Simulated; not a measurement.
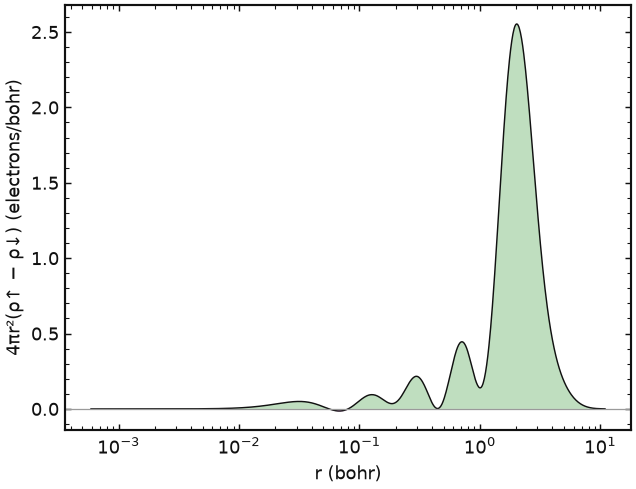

The At²⁺ ion in the configuration [Xe] 4f14 5d10 5f2 6p3 (high spin). Method: scalar-relativistic Kohn-Sham, r2SCAN, spin-polarised, spherical densities, finite nucleus; computed with the in-house radial solver.

The plot shows the radial spin density.

> Read the plot.

The curve integrates to 5 unpaired electrons, held by 5f (+2) and 6p (+3). Its largest value, 2.55 electrons/bohr, lies near r = 2.0 bohr. Regions of the opposite sign are negligible.

Cost: the run behind this took 0.4 s of wall time on one thread (processor not recorded).
